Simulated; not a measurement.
Single-point calculation of Al₄₆Na₂O₇₂ (part 1 of 2)

The run: single-point calculation of Al₄₆Na₂O₇₂ (defect cell, 120 atoms in the cell). Method and program: DFT, HSE06, PAW, plane waves (unnamed code).

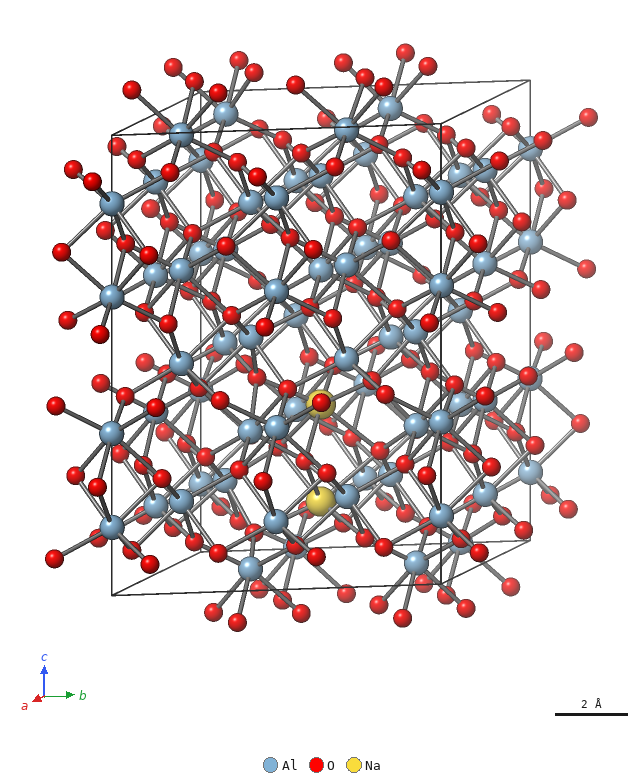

The structure as given in the input (ball-and-stick view of the cell of the calculation, seen slightly off an axis; bonded neighbours outside the cell are drawn too). An atom can appear more than once, as a periodic image.

### Input file
```yaml
crystal:
  lattice:
    - [9.547862, 0.000000, 0.000000]
    - [-4.773931, 8.268691, 0.000000]
    - [0.000000, 0.000000, 13.013576]
  atoms:
    - { symbol: Al, position: [0.333594, 0.164042, 0.183171] }
    - { symbol: Al, position: [0.330025, 0.665786, 0.182833] }
    - { symbol: Al, position: [0.833409, 0.166727, 0.184580] }
    - { symbol: Al, position: [0.835565, 0.670665, 0.182752] }
    - { symbol: Al, position: [0.163478, 0.332352, 0.018109] }
    - { symbol: Al, position: [0.166317, 0.833279, 0.015934] }
    - { symbol: Al, position: [0.667056, 0.331402, 0.018329] }
    - { symbol: Al, position: [0.668297, 0.835819, 0.018310] }
    - { symbol: Al, position: [0.163897, 0.333678, 0.316868] }
    - { symbol: Al, position: [0.166543, 0.833494, 0.315354] }
    - { symbol: Al, position: [0.665842, 0.330246, 0.317068] }
    - { symbol: Al, position: [0.670417, 0.835769, 0.317153] }
    - { symbol: Al, position: [0.166345, 0.334389, 0.521087] }
    - { symbol: Al, position: [0.166404, 0.833126, 0.519198] }
    - { symbol: Al, position: [0.665304, 0.332294, 0.521374] }
    - { symbol: Al, position: [0.668004, 0.833352, 0.520908] }
    - { symbol: Al, position: [0.001348, 0.000368, 0.351874] }
    - { symbol: Al, position: [0.999361, 0.501233, 0.352221] }
    - { symbol: Al, position: [0.498508, 0.998148, 0.352049] }
    - { symbol: Al, position: [0.000215, 0.001450, 0.148029] }
    - { symbol: Al, position: [0.997989, 0.498707, 0.147915] }
    - { symbol: Al, position: [0.501118, 0.999461, 0.147739] }
    - { symbol: Al, position: [0.001525, 0.001688, 0.648643] }
    - { symbol: Al, position: [0.997944, 0.499934, 0.648658] }
    - { symbol: Al, position: [0.499804, 0.998054, 0.648643] }
    - { symbol: Al, position: [0.499814, 0.499905, 0.647850] }
    - { symbol: Al, position: [0.001435, 0.001583, 0.851243] }
    - { symbol: Al, position: [0.997942, 0.499912, 0.851250] }
    - { symbol: Al, position: [0.499774, 0.998279, 0.851236] }
    - { symbol: Al, position: [0.499751, 0.499989, 0.852095] }
    - { symbol: Al, position: [0.334613, 0.166292, 0.685726] }
    - { symbol: Al, position: [0.331228, 0.664975, 0.685600] }
    - { symbol: Al, position: [0.833006, 0.166495, 0.686467] }
    - { symbol: Al, position: [0.833272, 0.668328, 0.685634] }
    - { symbol: Al, position: [0.332113, 0.163639, 0.481756] }
    - { symbol: Al, position: [0.331395, 0.667435, 0.481528] }
    - { symbol: Al, position: [0.833176, 0.166525, 0.484003] }
    - { symbol: Al, position: [0.835666, 0.668341, 0.481560] }
    - { symbol: Al, position: [0.334257, 0.166569, 0.978821] }
    - { symbol: Al, position: [0.332029, 0.665320, 0.978529] }
    - { symbol: Al, position: [0.832950, 0.166572, 0.980755] }
    - { symbol: Al, position: [0.833097, 0.668264, 0.979064] }
    - { symbol: Al, position: [0.166181, 0.334795, 0.814173] }
    - { symbol: Al, position: [0.166361, 0.833215, 0.813350] }
    - { symbol: Al, position: [0.664819, 0.331473, 0.814334] }
    - { symbol: Al, position: [0.668032, 0.833391, 0.814304] }
    - { symbol: O, position: [0.152182, 0.997894, 0.249783] }
    - { symbol: O, position: [0.150130, 0.500134, 0.249896] }
    - { symbol: O, position: [0.654095, 0.002336, 0.250136] }
    - { symbol: O, position: [0.679205, 0.500064, 0.249450] }
    - { symbol: O, position: [0.330667, 0.005841, 0.084060] }
    - { symbol: O, position: [0.310220, 0.517119, 0.079319] }
    - { symbol: O, position: [0.835006, 0.016536, 0.082394] }
    - { symbol: O, position: [0.835164, 0.514000, 0.080697] }
    - { symbol: O, position: [0.997772, 0.152318, 0.250125] }
    - { symbol: O, position: [0.002148, 0.654222, 0.249721] }
    - { symbol: O, position: [0.499934, 0.150183, 0.250197] }
    - { symbol: O, position: [0.499997, 0.679349, 0.250294] }
    - { symbol: O, position: [0.321284, 0.321443, 0.249977] }
    - { symbol: O, position: [0.346080, 0.847922, 0.249790] }
    - { symbol: O, position: [0.847881, 0.346201, 0.250135] }
    - { symbol: O, position: [0.850181, 0.850325, 0.249975] }
    - { symbol: O, position: [0.178154, 0.164383, 0.080575] }
    - { symbol: O, position: [0.175496, 0.668799, 0.084015] }
    - { symbol: O, position: [0.680942, 0.164732, 0.082411] }
    - { symbol: O, position: [0.706255, 0.689627, 0.079875] }
    - { symbol: O, position: [0.181000, 0.013737, 0.584009] }
    - { symbol: O, position: [0.177450, 0.512915, 0.587002] }
    - { symbol: O, position: [0.681048, 0.013028, 0.584505] }
    - { symbol: O, position: [0.680104, 0.515104, 0.582947] }
    - { symbol: O, position: [0.164215, 0.178354, 0.419347] }
    - { symbol: O, position: [0.164561, 0.681103, 0.417521] }
    - { symbol: O, position: [0.668762, 0.175526, 0.415850] }
    - { symbol: O, position: [0.689621, 0.706642, 0.419991] }
    - { symbol: O, position: [0.005820, 0.330858, 0.415944] }
    - { symbol: O, position: [0.016336, 0.835152, 0.417542] }
    - { symbol: O, position: [0.516988, 0.310320, 0.420495] }
    - { symbol: O, position: [0.513964, 0.835476, 0.419215] }
    - { symbol: O, position: [0.013547, 0.181110, 0.915907] }
    - { symbol: O, position: [0.012797, 0.681060, 0.915487] }
    - { symbol: O, position: [0.512854, 0.177720, 0.912986] }
    - { symbol: O, position: [0.514899, 0.680240, 0.916904] }
    - { symbol: O, position: [0.998143, 0.346671, 0.750038] }
    - { symbol: O, position: [0.001270, 0.848271, 0.749927] }
    - { symbol: O, position: [0.499695, 0.347252, 0.750063] }
    - { symbol: O, position: [0.499707, 0.845358, 0.749840] }
    - { symbol: O, position: [0.481898, 0.292252, 0.079762] }
    - { symbol: O, position: [0.485641, 0.821201, 0.080529] }
    - { symbol: O, position: [0.983255, 0.319004, 0.082317] }
    - { symbol: O, position: [0.993242, 0.824437, 0.083570] }
    - { symbol: O, position: [0.486748, 0.164460, 0.587036] }
    - { symbol: O, position: [0.484696, 0.664915, 0.582579] }
    - { symbol: O, position: [0.986741, 0.168118, 0.584575] }
    - { symbol: O, position: [0.985840, 0.667246, 0.584016] }
    - { symbol: O, position: [0.334748, 0.319571, 0.582818] }
    - { symbol: O, position: [0.332427, 0.818497, 0.583978] }
    - { symbol: O, position: [0.831498, 0.318654, 0.584587] }
    - { symbol: O, position: [0.835150, 0.822184, 0.587013] }
    - { symbol: O, position: [0.292447, 0.482286, 0.420297] }
    - { symbol: O, position: [0.318808, 0.983356, 0.417647] }
    - { symbol: O, position: [0.821053, 0.485723, 0.419363] }
    - { symbol: O, position: [0.824300, 0.993529, 0.416232] }
    - { symbol: O, position: [0.319387, 0.334860, 0.917079] }
    - { symbol: O, position: [0.318553, 0.831747, 0.915373] }
    - { symbol: O, position: [0.818485, 0.332699, 0.916002] }
    - { symbol: O, position: [0.821970, 0.835395, 0.912956] }
    - { symbol: O, position: [0.346563, 0.998275, 0.749877] }
    - { symbol: O, position: [0.347104, 0.499884, 0.749830] }
    - { symbol: O, position: [0.848009, 0.001376, 0.750046] }
    - { symbol: O, position: [0.845186, 0.499924, 0.750032] }
    - { symbol: O, position: [0.154195, 0.154346, 0.749960] }
    - { symbol: O, position: [0.151289, 0.653082, 0.749840] }
    - { symbol: O, position: [0.652962, 0.151648, 0.750109] }
    - { symbol: O, position: [0.652354, 0.652508, 0.749958] }
    - { symbol: O, position: [0.164284, 0.486773, 0.912836] }
    - { symbol: O, position: [0.167982, 0.986847, 0.915358] }
    - { symbol: O, position: [0.664722, 0.484890, 0.917365] }
    - { symbol: O, position: [0.666967, 0.986038, 0.915939] }
    - { symbol: Na, position: [0.499665, 0.499832, 0.355321] }
    - { symbol: Na, position: [0.499571, 0.499724, 0.144474] }
  symmetry: { detect: false }
kpoints:
  mp_grid: { grid: [1, 1, 1], shift: [0.25, 0.25, 0.25] }
hamiltonian:
  xc: hse06
scf:
  occupations: { method: fermi_dirac, width: 0.01 }
output:
  forces: true
  eigenvalues: true
  populations: true
  eigenstates: { kpoints: [[0.25, 0.25, 0.25]], e_range: [-6.0, 6.0], localisation: true }
```

Launched with:
```bash
dft run in.yaml --threads 4 --pin off --max-ram 42750MiB --runs-dir r --events-out ev --progress --plain --backend cuda --devices 0, --max-vram 37GiB
```

### Output
```
Pseudopotentials: kind: paw
Functional definition: HSE06
  parameter a = 0.25
  parameter omega = 0.11/bohr
  exchange = pbe_x - a*pbe_x_sr(omega) + a*exact_x_sr(omega)
  correlation = pbe_c
Crystal: 120 atoms, lattice volume = 1027.400 Å³
Basis set: ecut = 420 eV, 20023 PW (Γ), exchange–correlation on 128×128×180 points (8 copies of the dense FFT grid, shifted against one another)
Bands: 414, of which v1, the nominal top of the filled ones, is band 294 counted from 1 (293 counted from 0)
Symmetry: 1 space group operations
k-points: 1
Non-local potential: Al, projectors of the file, l = 0: 2, l = 1: 2, l = 2: 1
Non-local potential: O, projectors of the file, l = 0: 2, l = 1: 2, l = 2: 1
Non-local potential: Na, projectors of the file, l = 0: 3, l = 1: 2, l = 2: 1
PAW form: soft (Blöchl's): semilocal exchange-correlation on the pseudo side does not see the compensation charge
PAW frozen core: Al, regenerated for the run's functional, and the local potential with it (the file was generated under x = pbe(κ = 0.804, μ = 0.2195149727645171), c = pbe(β = 0.06672455060314922))
PAW frozen core: O, regenerated for the run's functional, and the local potential with it (the file was generated under x = pbe(κ = 0.804, μ = 0.2195149727645171), c = pbe(β = 0.06672455060314922))
PAW frozen core: Na, regenerated for the run's functional, and the local potential with it (the file was generated under x = pbe(κ = 0.804, μ = 0.2195149727645171), c = pbe(β = 0.06672455060314922))
PAW one-centre angular grid: Al, 110 points (default); XC on 64 Gauss nodes
PAW one-centre angular grid: O, 110 points (default); XC on 96 Gauss nodes
PAW one-centre angular grid: Na, 110 points (default); XC on 96 Gauss nodes
Initial density: superposition of atomic densities (neutral atoms: chi_scale 0, normalization atom), corrected by the library's trained network
Initial wavefunctions: pseudopotential atomic-orbital guess
Functional: x = pbe(κ = 0.804, μ = 0.2195149727645171), c = pbe(β = 0.06672455060314922), warm-up for x = pbe(κ = 0.804, μ = 0.2195149727645171) + 0.25 (exact − pbe) at short range (hse, ω = 0.20786987370883472 Å⁻¹), c = pbe(β = 0.06672455060314922); HSE06 as pw.x's `hse` composes it (authors' and Libxc's form: `xc: wpbeh`)
SCF iter   1: F=—  HF=-68716.753608 eV  |F-HF|=—  |Δ(HF+E_count)|=         —  Δρ=2.95e-2  dr2=1.72e1  ethr=1.77e-3  ⟨swp⟩=13.0  Hψ=2493  notcnv=0
preconditioner: auto → none  [insulator: Δε(μ)=0.057 eV  Ē_g=17.656 eV  σ=0.010 eV  W_gap=0.89  n_scr=286 (ndim 8)  ℏωp=28.0 eV  f_vac=0.001  D(μ)=21.79/eV (n_scr^D=122)]
SCF iter   2: F=—  HF=-68715.683900 eV  |F-HF|=—  |Δ(HF+E_count)|=    1.07e0  Δρ=2.72e-2  dr2=8.80e0  ethr=1.77e-3  ⟨swp⟩=6.0  Hψ=1059  notcnv=0
SCF iter   3: F=—  HF=-68714.881360 eV  |F-HF|=—  |Δ(HF+E_count)|=   8.03e-1  Δρ=9.46e-3  dr2=9.99e-1  ethr=1.50e-3  ⟨swp⟩=4.0  Hψ=850  notcnv=0
SCF iter   4: F=—  HF=-68714.794985 eV  |F-HF|=—  |Δ(HF+E_count)|=   8.64e-2  Δρ=7.97e-3  dr2=4.71e-1  ethr=1.70e-4  ⟨swp⟩=8.0  Hψ=1133  notcnv=0  defer=14
SCF iter   5: F=—  HF=-68714.762307 eV  |F-HF|=—  |Δ(HF+E_count)|=   3.27e-2  Δρ=4.26e-3  dr2=2.06e-1  ethr=8.00e-5  ⟨swp⟩=7.0  Hψ=1014  notcnv=0  defer=33
SCF iter   6: F=—  HF=-68714.760368 eV  |F-HF|=—  |Δ(HF+E_count)|=   1.94e-3  Δρ=4.71e-3  dr2=2.19e-1  ethr=3.50e-5  ⟨swp⟩=6.0  Hψ=928  notcnv=0  defer=13
SCF iter   7: F=—  HF=-68714.753744 eV  |F-HF|=—  |Δ(HF+E_count)|=   6.62e-3  Δρ=2.28e-3  dr2=5.88e-2  ethr=3.50e-5  ⟨swp⟩=15.0  Hψ=891  notcnv=0  defer=7
SCF iter   8: F=—  HF=-68714.752027 eV  |F-HF|=—  |Δ(HF+E_count)|=   1.72e-3  Δρ=1.31e-3  dr2=2.03e-2  ethr=1.00e-5  ⟨swp⟩=14.0  Hψ=969  notcnv=0  defer=8
iter 9 solved again at ethr=3.42e-7 eV; its pass at ethr=3.45e-6 eV (dr2=2.01e-3 eV) is discarded
SCF iter   9: F=—  HF=-68714.751542 eV  |F-HF|=—  |Δ(HF+E_count)|=   4.86e-4  Δρ=4.81e-4  dr2=2.02e-3  ethr=3.42e-7  ⟨swp⟩=9.0  Hψ=1895  notcnv=0  defer=8
SCF iter  10: F=—  HF=-68714.751471 eV  |F-HF|=—  |Δ(HF+E_count)|=   7.11e-5  Δρ=2.59e-4  dr2=8.98e-4  ethr=3.42e-7  ⟨swp⟩=5.0  Hψ=748  notcnv=0  defer=8
SCF iter  11: F=—  HF=-68714.751450 eV  |F-HF|=—  |Δ(HF+E_count)|=   2.06e-5  Δρ=1.06e-4  dr2=2.00e-4  ethr=1.53e-7  ⟨swp⟩=6.0  Hψ=764  notcnv=0  defer=7
SCF iter  12: F=—  HF=-68714.751447 eV  |F-HF|=—  |Δ(HF+E_count)|=   3.18e-6  Δρ=7.08e-5  dr2=8.47e-5  ethr=3.40e-8  ⟨swp⟩=4.0  Hψ=734  notcnv=0  defer=8
SCF iter  13: F=—  HF=-68714.751444 eV  |F-HF|=—  |Δ(HF+E_count)|=   2.61e-6  Δρ=3.44e-5  dr2=2.05e-5  ethr=1.44e-8  ⟨swp⟩=5.0  Hψ=741  notcnv=0  defer=7
SCF iter  14: F=—  HF=-68714.751444 eV  |F-HF|=—  |Δ(HF+E_count)|=   5.60e-7  Δρ=1.63e-5  dr2=4.06e-6  ethr=3.48e-9  ⟨swp⟩=5.0  Hψ=741  notcnv=0  defer=7
SCF iter  15: F=—  HF=-68714.751444 eV  |F-HF|=—  |Δ(HF+E_count)|=   1.29e-7  Δρ=6.87e-6  dr2=4.30e-7  ethr=6.90e-10  ⟨swp⟩=4.0  Hψ=733  notcnv=0  defer=7
SCF iter  16: F=—  HF=-68714.751444 eV  |F-HF|=—  |Δ(HF+E_count)|=   2.69e-8  Δρ=5.41e-6  dr2=5.18e-7  ethr=7.32e-11  ⟨swp⟩=5.0  Hψ=746  notcnv=0  defer=7
SCF iter  17: F=—  HF=-68714.751444 eV  |F-HF|=—  |Δ(HF+E_count)|=   1.02e-8  Δρ=2.69e-6  dr2=4.56e-8  ethr=7.32e-11  ⟨swp⟩=4.0  Hψ=728  notcnv=0  defer=6
SCF iter  18: F=—  HF=-68714.751444 eV  |F-HF|=—  |Δ(HF+E_count)|=   2.85e-9  Δρ=1.31e-6  dr2=2.68e-8  ethr=7.76e-12  ⟨swp⟩=5.0  Hψ=737  notcnv=0  defer=5
SCF iter  19: F=—  HF=-68714.751444 eV  |F-HF|=—  |Δ(HF+E_count)|=  6.26e-10  Δρ=7.75e-7  dr2=1.32e-8  ethr=4.56e-12  ⟨swp⟩=5.0  Hψ=737  notcnv=0  defer=5
Initial density: handed on by an earlier stage of this run
Initial wavefunctions: those handed on with the density
Functional: x = pbe(κ = 0.804, μ = 0.2195149727645171) + 0.25 (exact − pbe) at short range (hse, ω = 0.20786987370883472 Å⁻¹), c = pbe(β = 0.06672455060314922); HSE06 as pw.x's `hse` composes it (authors' and Libxc's form: `xc: wpbeh`)
Exchange kernel: α = 0.2500, screened, ω = 0.2079 Å⁻¹, Wigner–Seitz truncation, v(0) = 896.8962 eV·Å³, q-mesh 1×1×1, nearest image of the exchange supercell L = 9.55 Å, pair-density grid 48×48×64, without the augmentation charges, whose exchange is taken in its separable form (sized by the pseudopotential files, 60×60×90 at the most)
Frozen-core exchange: fock
preconditioner: auto → none  [insulator: Δε(μ)=0.109 eV  Ē_g=20.281 eV  σ=0.010 eV  W_gap=0.99  n_scr=286 (ndim 8)  ℏωp=28.0 eV  f_vac=0.001  D(μ)=1.73/eV (n_scr^D=2)]
hybrid outer 1: dexx = +2.151e-1 eV, tail = 5.28e-1 eV
preconditioner: auto → none  [insulator: Δε(μ)=0.185 eV  Ē_g=20.279 eV  σ=0.010 eV  W_gap=1.00  n_scr=286 (ndim 8)  ℏωp=28.0 eV  f_vac=0.001  D(μ)=0.04/eV (n_scr^D=0)]
hybrid outer 2: dexx = +2.969e-2 eV, tail = 3.02e-2 eV, Δε = 6.20e-2 eV (about 3.70e-2 eV left of the loop's levels), ΔF = 1.54e-1 eV/Å (tail 3.11e-1)
preconditioner: auto → none  [insulator: Δε(μ)=0.228 eV  Ē_g=20.279 eV  σ=0.010 eV  W_gap=1.00  n_scr=286 (ndim 8)  ℏωp=28.0 eV  f_vac=0.001  D(μ)=0.00/eV (n_scr^D=0)]
hybrid outer 3: dexx = +2.080e-2 eV, tail = 7.51e-2 eV, Δε = 4.71e-2 eV (about 1.63e-2 eV left of the loop's levels), ΔF = 8.48e-2 eV/Å (tail 4.35e-1)
preconditioner: auto → none  [insulator: Δε(μ)=0.221 eV  Ē_g=20.279 eV  σ=0.010 eV  W_gap=1.00  n_scr=286 (ndim 8)  ℏωp=28.0 eV  f_vac=0.001  D(μ)=0.01/eV (n_scr^D=0)]
Mixer restart at iter 9: flushing history
hybrid outer 4: dexx = +2.144e-1 eV, tail = 1.03e-2 eV, Δε = 2.54e-2 eV (about 2.85e-2 eV left of the loop's levels), ΔF = 1.26e-1 eV/Å (tail 3.90e-1)
preconditioner: auto → none  [insulator: Δε(μ)=0.293 eV  Ē_g=20.281 eV  σ=0.010 eV  W_gap=1.00  n_scr=286 (ndim 8)  ℏωp=28.0 eV  f_vac=0.001  D(μ)=0.00/eV (n_scr^D=0)]
SCF iter  28: F=-68727.301551 eV  HF=-68727.301551 eV  |F-HF|=7.28e-11  |Δ(HF+E_count)|=  2.91e-11  Δρ=1.20e-7  dr2=1.48e-10  ethr=4.17e-12 (applied; sched 1.00e-12)  ⟨swp⟩=9.0  Hψ=716  notcnv=0
SCF 6 converged in 28 iterations: F = -68727.301551 eV  dr2 = 1.48e-10
  Residual-converged pass: ⟨swp⟩=3.0  Hψ=714  notcnv=0  max |occ|·‖R‖ = 2.3e-7 eV (tolerance 2.7e-7 eV)  dr2=1.50e-10  dr2_onsite=4.47e-12  max |Δocc| = 8.9e-16
  greatest PAW one-centre occupation: 1.000 electrons in one spin orbital (limit 2), on the Na atom at site 118 (counted from 0), in its partial waves of l = 1
hybrid outer 5: dexx = +5.286e-3 eV, tail = 3.47e-5 eV, Δε = 6.74e-3 eV (about 1.56e-3 eV left of the loop's levels), ΔF = 3.05e-2 eV/Å (tail 7.06e-3)
```

Run time: the HSE06 single point behind this (120 atoms in its input) took 95 s on one NVIDIA H100 GPU, with 4 threads of AMD EPYC 7R13. The host was shared, and the unnamed code was a development build.
